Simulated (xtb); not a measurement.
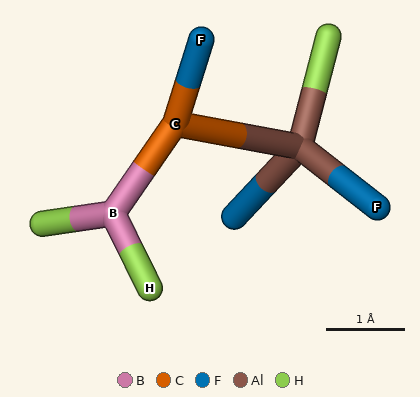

The input geometry (stick view, seen at a tilt). Sticks mark near contacts. Bond lengths as drawn: Al–C 2.28 Å, Al–F 1.66 Å, Al–H 1.51 Å, B–C 1.40 Å, B–H 1.16 to 1.17 Å and C–F 1.28 Å.

**Energy and gradient calculation, with input and output: CH3AlBF3**

System: CH3AlBF3.
Method: GFN2-xTB (xtb 6.7.1 later snapshot).

The geometry was optimised with GFN2-xTB.

### Input (geom.xyz)
```
9

B      0.02892    -1.56026    -0.21544
C      0.82355    -0.55452     0.35599
F      1.94210    -0.16373     0.85066
F      0.30726     1.63584    -1.40560
Al    -0.38835     1.35581     0.07549
F     -1.92920     0.75004     0.14220
H      0.03154    -1.58108    -1.38465
H     -0.80626    -2.14423     0.34264
H      0.07894     2.21583     1.22172
```

Run on 1 thread of Arm Neoverse V1, 24 GiB of memory available, shared host.

Launched with:
```bash
xtb geom.xyz --acc 0.1 --gfn 2 --grad > xtb.out
```

### Log
```
* xtb version 6.7.1
   ID    Z sym.   atoms
    1    5 B      1
    2    6 C      2
    3    9 F      3, 4, 6
    4   13 Al     5
    5    1 H      7-9

           -------------------------------------------------
          |                Calculation Setup                |
           -------------------------------------------------

          program call               : xtb geom.xyz --acc 0.1 --gfn 2 --grad
          coordinate file            : geom.xyz
          omp threads                :                     1

           -------------------------------------------------
          |                 G F N 2 - x T B                 |
           -------------------------------------------------

      * Hamiltonian:
        H0-scaling (s, p, d)           1.850000    2.230000    2.230000
        zeta-weighting                 0.500000
      * Dispersion:
        s8                             2.700000
        a1                             0.520000
        a2                             5.000000
        s9                             5.000000
      * Repulsion:
        kExp                           1.500000    1.000000
        rExp                           1.000000
      * Coulomb:
        alpha                          2.000000
        third order                    shell-resolved
        anisotropic                    true
        a3                             3.000000
        a5                             4.000000
        cn-shift                       1.200000
        cn-exp                         4.000000
        max-rad                        5.000000

          ...................................................
          :                      SETUP                      :
          :.................................................:
          :  # basis functions                  33          :
          :  # atomic orbitals                  32          :
          :  # shells                           16          :
          :  # electrons                        34          :
          :  max. iterations                   250          :
          :  Hamiltonian                  GFN2-xTB          :
          :  restarted?                      false          :
          :  GBSA solvation                  false          :
          :  PC potential                    false          :
          :  electronic temp.          300.0000000     K    :
          :  accuracy                    0.1000000          :
          :  -> integral cutoff          0.3500000E+02      :
          :  -> integral neglect         0.1000000E-08      :
          :  -> SCF convergence          0.1000000E-06 Eh   :
          :  -> wf. convergence          0.1000000E-04 e    :
          :  Broyden damping             0.4000000          :
          :  net charge                          0          :
          :  unpaired electrons                  0          :
          ...................................................

 iter      E             dE          RMSdq      gap      omega  full diag
   1    -20.2471542 -0.202472E+02  0.127E+01    2.12       0.0  T
   2    -20.3480808 -0.100927E+00  0.110E+01    1.81       1.0  T
   3    -20.3716934 -0.236125E-01  0.642E+00    1.84       1.0  T
   4    -20.3601434  0.115500E-01  0.173E+00    1.22       1.0  T
   5    -20.3687760 -0.863257E-02  0.121E+00    1.60       1.0  T
   6    -20.3758825 -0.710652E-02  0.562E-01    1.51       1.0  T
   7    -20.3779816 -0.209911E-02  0.193E-01    1.50       1.0  T
   8    -20.3779873 -0.570458E-05  0.944E-02    1.51       1.0  T
   9    -20.3780142 -0.268726E-04  0.362E-02    1.51       1.0  T
  10    -20.3780147 -0.505245E-06  0.835E-03    1.51       4.0  T
  11    -20.3780150 -0.291072E-06  0.257E-03    1.51      13.0  T
  12    -20.3780150 -0.174857E-07  0.718E-04    1.51      46.4  T
  13    -20.3780150 -0.176403E-08  0.178E-04    1.51     187.5  T
  14    -20.3780150 -0.166775E-09  0.882E-05    1.51     378.1  T
  15    -20.3780150 -0.435350E-10  0.318E-05    1.51    1046.9  T

   *** convergence criteria satisfied after 15 iterations ***

         #    Occupation            Energy/Eh            Energy/eV
      -------------------------------------------------------------
         1        2.0000           -0.8977948             -24.4302
       ...           ...                  ...                  ...
        11        2.0000           -0.4916317             -13.3780
        12        2.0000           -0.4868081             -13.2467
        13        2.0000           -0.4845376             -13.1849
        14        2.0000           -0.4832401             -13.1496
        15        2.0000           -0.4774624             -12.9924
        16        2.0000           -0.4411125             -12.0033
        17        2.0000           -0.4168257             -11.3424 (HOMO)
        18                         -0.3612316              -9.8296 (LUMO)
        19                         -0.2651471              -7.2150
        20                         -0.1339002              -3.6436
        21                         -0.0874627              -2.3800
        22                         -0.0560579              -1.5254
       ...                                ...                  ...
        32                          1.0947452              29.7895
      -------------------------------------------------------------
                  HL-Gap            0.0555942 Eh            1.5128 eV
             Fermi-level           -0.3890286 Eh          -10.5860 eV

 SCC (total)                   0 d,  0 h,  0 min,  0.006 sec
 SCC setup                      ...        0 min,  0.000 sec (  1.060%)
 Dispersion                     ...        0 min,  0.000 sec (  0.617%)
 classical contributions        ...        0 min,  0.000 sec (  0.348%)
 integral evaluation            ...        0 min,  0.001 sec ( 12.592%)
 iterations                     ...        0 min,  0.003 sec ( 60.553%)
 molecular gradient             ...        0 min,  0.001 sec ( 23.500%)
 printout                       ...        0 min,  0.000 sec (  1.102%)

         :::::::::::::::::::::::::::::::::::::::::::::::::::::
         ::                     SUMMARY                     ::
         :::::::::::::::::::::::::::::::::::::::::::::::::::::
         :: total energy             -20.261640958286 Eh    ::
         :: gradient norm              0.000327586973 Eh/a0 ::
         :: HOMO-LUMO gap              1.512794117867 eV    ::
         ::.................................................::
         :: SCC energy               -20.378010766873 Eh    ::
         :: -> isotropic ES            0.085762622640 Eh    ::
         :: -> anisotropic ES          0.003924039080 Eh    ::
         :: -> anisotropic XC         -0.002655158923 Eh    ::
         :: -> dispersion             -0.004275807622 Eh    ::
         :: repulsion energy           0.116369808587 Eh    ::
         :: add. restraining           0.000000000000 Eh    ::
         :: total charge               0.000000000000 e     ::
         :::::::::::::::::::::::::::::::::::::::::::::::::::::

           -------------------------------------------------
          |                Property Printout                |
           -------------------------------------------------

    * Orbital Energies and Occupations

         #    Occupation            Energy/Eh            Energy/eV
      -------------------------------------------------------------
         1        2.0000           -0.8977948             -24.4302
       ...           ...                  ...                  ...
         5        2.0000           -0.6039673             -16.4348
         6        2.0000           -0.6017980             -16.3758
         7        2.0000           -0.5889026             -16.0249
         8        2.0000           -0.5193624             -14.1326
         9        2.0000           -0.5078892             -13.8204
        10        2.0000           -0.4935850             -13.4311
        11        2.0000           -0.4916317             -13.3780
        12        2.0000           -0.4868081             -13.2467
        13        2.0000           -0.4845376             -13.1849
        14        2.0000           -0.4832401             -13.1496
        15        2.0000           -0.4774624             -12.9924
        16        2.0000           -0.4411125             -12.0033
        17        2.0000           -0.4168257             -11.3424 (HOMO)
        18                         -0.3612316              -9.8296 (LUMO)
        19                         -0.2651471              -7.2150
        20                         -0.1339002              -3.6436
        21                         -0.0874627              -2.3800
        22                         -0.0560579              -1.5254
        23                         -0.0331520              -0.9021
        24                          0.0234063               0.6369
        25                          0.0526127               1.4317
        26                          0.1166428               3.1740
        27                          0.3264121               8.8821
        28                          0.3692032              10.0465
       ...                                ...                  ...
        32                          1.0947452              29.7895
      -------------------------------------------------------------
                  HL-Gap            0.0555942 Eh            1.5128 eV
             Fermi-level           -0.3890286 Eh          -10.5860 eV

     #   Z          covCN         q      C6AA      α(0)
     1   5          2.822     0.119    19.468     7.370
     2   6          2.398     0.093    26.578     8.400
     3   9          0.791    -0.071     9.981     3.732
     4   9          0.672    -0.294    12.272     4.135
     5  13          2.978     0.434    91.948    19.541
     6   9          0.672    -0.301    12.347     4.148
     7   1          0.939     0.088     1.893     2.151
     8   1          0.942     0.060     2.197     2.317
     9   1          0.888    -0.129     6.732     4.061

 Mol. C6AA /au·bohr⁶  :       1156.900901
 Mol. C8AA /au·bohr⁸  :      42370.670622
 Mol. α(0) /au        :         55.856373

Wiberg/Mayer (AO) data.
largest (>0.10) Wiberg bond orders for each atom

 ---------------------------------------------------------------------------
     #   Z sym  total        # sym  WBO       # sym  WBO       # sym  WBO
 ---------------------------------------------------------------------------
     1   5      3.515 --     2      1.660     8      0.849     7      0.784
                             5      0.102
     2   6      3.484 --     1      1.660     3      1.212     5      0.335
                             7      0.141
     3   9      1.388 --     2      1.212
     4   9      1.246 --     5      1.171
     5  13      3.708 --     4      1.171     6      1.169     9      0.886
                             2      0.335     1      0.102
     6   9      1.235 --     5      1.169
     7   1      0.992 --     1      0.784     2      0.141
     8   1      0.996 --     1      0.849
     9   1      0.983 --     5      0.886
 ---------------------------------------------------------------------------

Topologies differ in total number of bonds
Writing topology from bond orders to xtbtopo.mol

molecular dipole:
                 x           y           z       tot (Debye)
 q only:        0.394      -1.698       0.172
   full:        0.522      -1.649       0.206       4.428
molecular quadrupole (traceless):
                xx          xy          yy          xz          yz          zz
 q only:       -3.351       0.588       3.430       0.395       2.781      -0.079
  q+dip:       -3.705       1.806       2.678       0.565       3.470       1.027
   full:       -3.600      -1.664       3.975       0.465       1.407      -0.374

           -------------------------------------------------
          | TOTAL ENERGY              -20.261640958286 Eh   |
          | GRADIENT NORM               0.000327586973 Eh/α |
          | HOMO-LUMO GAP               1.512794117867 eV   |
           -------------------------------------------------

------------------------------------------------------------------------
------------------------------------------------------------------------
 total:
 *  cpu-time:     0 d,  0 h,  0 min,  0.013 sec
 * ratio c/w:     1.000 speedup
 SCF:
 *  cpu-time:     0 d,  0 h,  0 min,  0.006 sec
 * ratio c/w:     1.000 speedup
```

### Standard error
```
normal termination of xtb
```

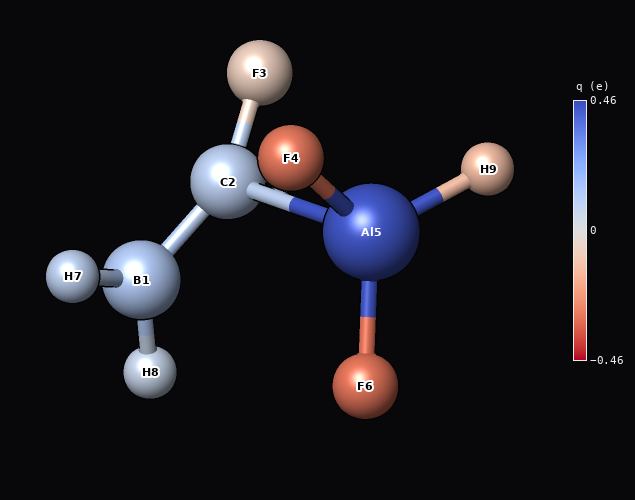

Mulliken charges, as the colour of each atom (ball-and-stick view, seen at a tilt; atoms are numbered from 1 in the order of the input). By element: B +0.12, C +0.09, F −0.30 to −0.07, Al +0.43 and H −0.13 to +0.09 e.

### Key numbers

```tsv
quantity	value
outcome	converged
electrons treated	34
total energy	−20.261641 hartree
dispersion energy	−0.004276 hartree
basis functions	33
largest force	0.010 eV/Å
HOMO	−11.34 eV
LUMO	−9.83 eV
dipole moment	4.43 D
peak memory	0.076 GiB
```

### Notes

Settings noted for this run: method = gfn2-xtb; task = gradient; geo = {"prev": "A"}; x = {"accuracy": 0.1}.
